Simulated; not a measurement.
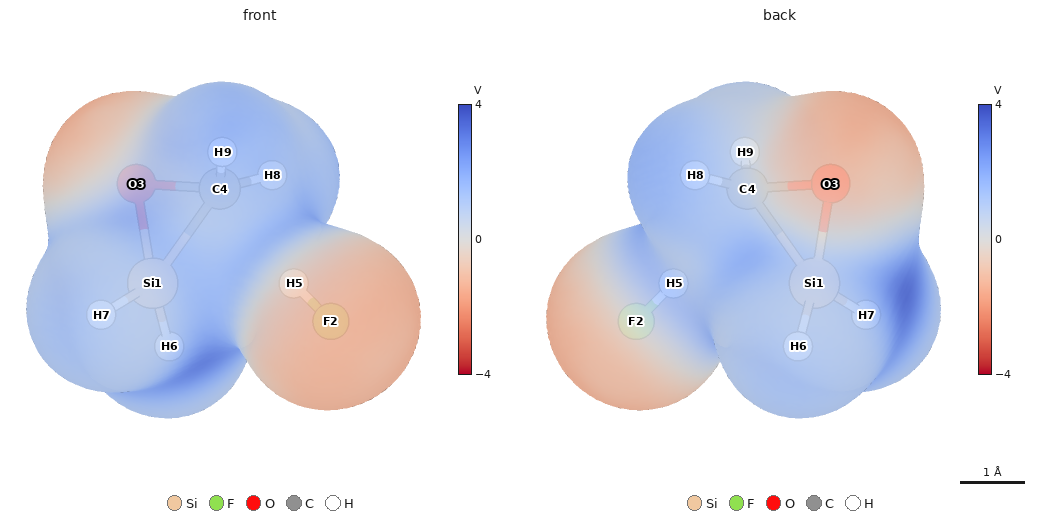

CH₄OSi···HF. The electrostatic potential painted on the density surface at 0.004 e/bohr³, seen from the front and from behind; red is negative and blue positive.

The product side of a reaction path; geometry: PBE0-D4/def2-TZVP.

Theory: RKS PBE0-D4/def2-TZVPP.

The calculation's input:

```
crystal:
  periodic: [false, false, false]
  atoms:
    - {symbol: Si, position_ang: [-0.828611, -0.704606, 0.186697]}
    - {symbol: F, position_ang: [0.036141, 2.340094, 0.848884]}
    - {symbol: O, position_ang: [0.237018, -1.589755, -0.718689]}
    - {symbol: C, position_ang: [0.794983, -0.249036, -0.522399]}
    - {symbol: H, position_ang: [0.212182, 1.514390, 0.447234]}
    - {symbol: H, position_ang: [-0.960928, -1.066624, 1.610895]}
    - {symbol: H, position_ang: [-2.085596, -0.294287, -0.467925]}
    - {symbol: H, position_ang: [1.709198, -0.257982, 0.069082]}
    - {symbol: H, position_ang: [0.885413, 0.307805, -1.453779]}
basis:
  gaussian: {orbitals: def2-TZVPP}
hamiltonian: {xc: pbe0, dispersion: d4}
output: {orbitals: {seedname: orbitals}}
```

Command:

```sh
dft run in.yaml --threads 4 --pin off --events-out ev --progress --plain --max-ram 9574MiB
```

Q: Which sites attract a positive test charge, and which a negative one?

A: A positive charge is drawn to the negative regions and a negative charge to the positive ones. The most negative region (about −1.4 V) lies over F2 and O3, the most positive (about +3.2 V) over Si1.

Run time: the PBE0-D4/def2-TZVPP run behind this (9 atoms in its input) took 1.5 s of wall time on 4 threads of Arm Neoverse V1. The host was shared, and the program was a development build.
